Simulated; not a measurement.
# Band gap in an electric field: CrCl₃ bilayer, AA

Runs of a CrCl₃ bilayer, AA, by PBEsol; each point is a run of its own.

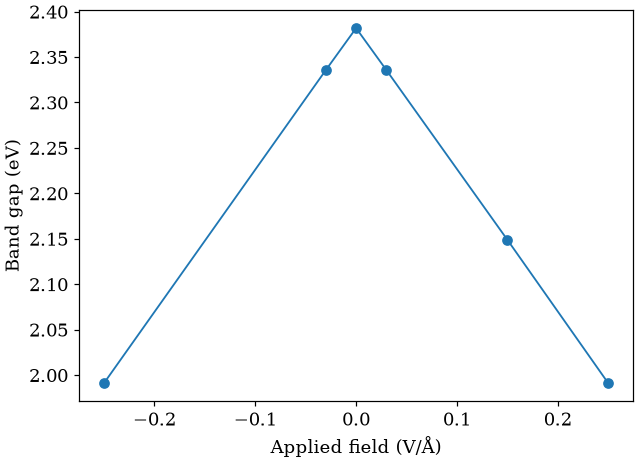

Without a field the gap is 2.38 eV; at -0.25 V/Å it is 1.99 eV.

Values given without a source come from calculations.

Wall times in the study that this comes from, which may hold more runs than are used here (PBEsol+U-D3(BJ), spin-polarised, CrCl3, 16 atoms, k-mesh 12×12×1, cutoff 420 eV), all on 4 threads of Intel Xeon Platinum 8488C (Sapphire Rapids), shared host:

| run | runs | wall time |
| --- | --- | --- |
| SCF, bands and DOS | 2 | 2.7 to 2.9 min each |
| SCF and bands | 4 | 2.4 to 2.5 min each |
